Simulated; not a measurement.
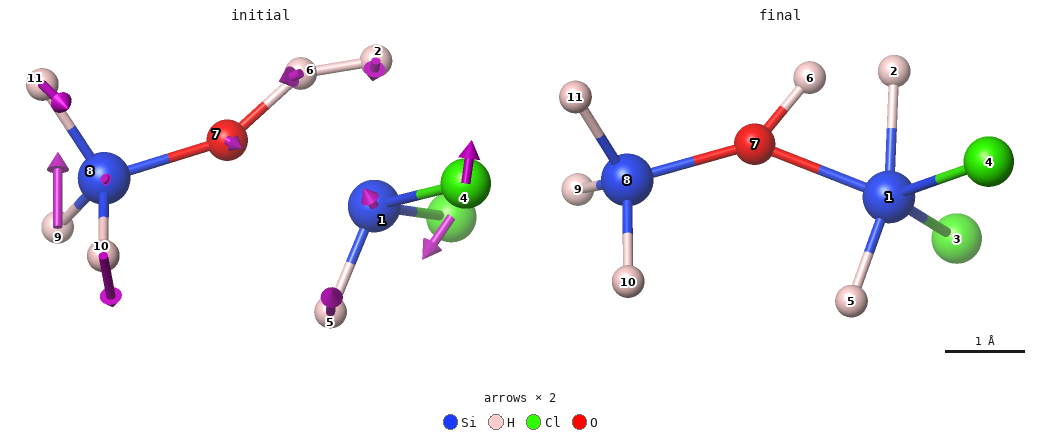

The structure of Si2H6OCl2 (coarse preliminary run) before (left) and after (right) a relaxation, at one scale. The purple arrows give the displacements, 2 times their true length.

The picture is a ball-and-stick view, seen face on.

The reaction that was planned forms Si1–O7, H2–H6 and breaks Si1–H2, H6–O7 (atoms numbered from 1 in input order).

Computed with RKS PBE0-D4/def2-SVP, partitioned rational-function steps on a Bofill-updated Hessian.

> Summarise the run.

The largest move after the best rigid fit is that of H10, 0.56 Å. Largest moves by element: H 0.56 Å, Cl 0.34 Å, Si 0.16 Å, O 0.12 Å. Among the contacts that change: Si1–O7 2.065 → 1.849 Å, Si1–H2 1.876 → 1.681 Å, Si1–Si8 3.495 → 3.366 Å, H6–O7 1.282 → 1.155 Å. Bond angles that change, for instance: H6–O7–Si8 155.0° → 144.7°, Cl4–Si1–H5 103.7° → 99.4°, Cl3–Si1–H5 103.6° → 99.8°. Among other motions, groups turn about O7–Si8 by about 45°.

The run behind this (11 atoms in its input) needed 31 s (wall time) on 8 threads (processor not recorded). The program was a development build.
